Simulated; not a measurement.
# Structure of In₇GaAs₈

In₇GaAs₈ (space group F4̄3m, No. 216); a = 12.108 Å. The picture shows the structure after relaxing cell and atoms with r²SCAN.

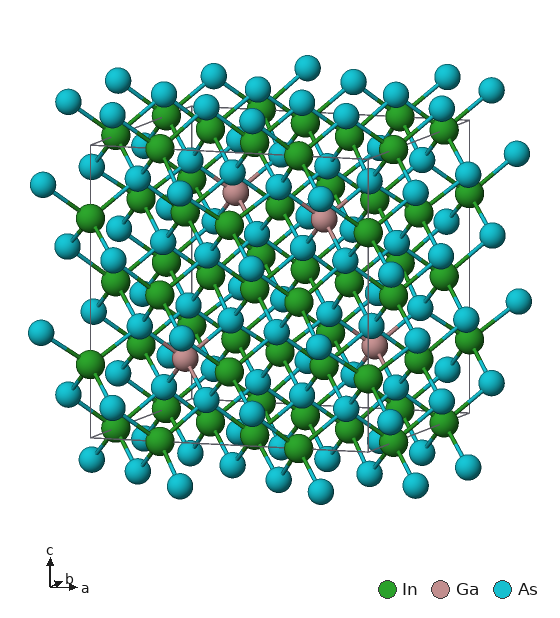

The frame is the conventional cell. Atoms beyond the cell are drawn where they complete the neighbours of those inside.

**How many As atoms surround each In, and how are they arranged?** Four As, at the corners of a tetrahedron, 2.62–2.66 Å away.

**By how many As atoms is Ga surrounded, and in which shape?** Four As, at the corners of a regular tetrahedron, 2.52 Å away.

The structure was constructed for the calculation and doesn't come from an experiment.

Measured cost: 4.9 min on 4 threads of Intel Xeon at 2.50GHz (Skylake/Cascade Lake), shared host (cell relaxation, r2SCAN, In7GaAs8, 16 atoms, k-mesh 4×4×4, cutoff 500 eV).
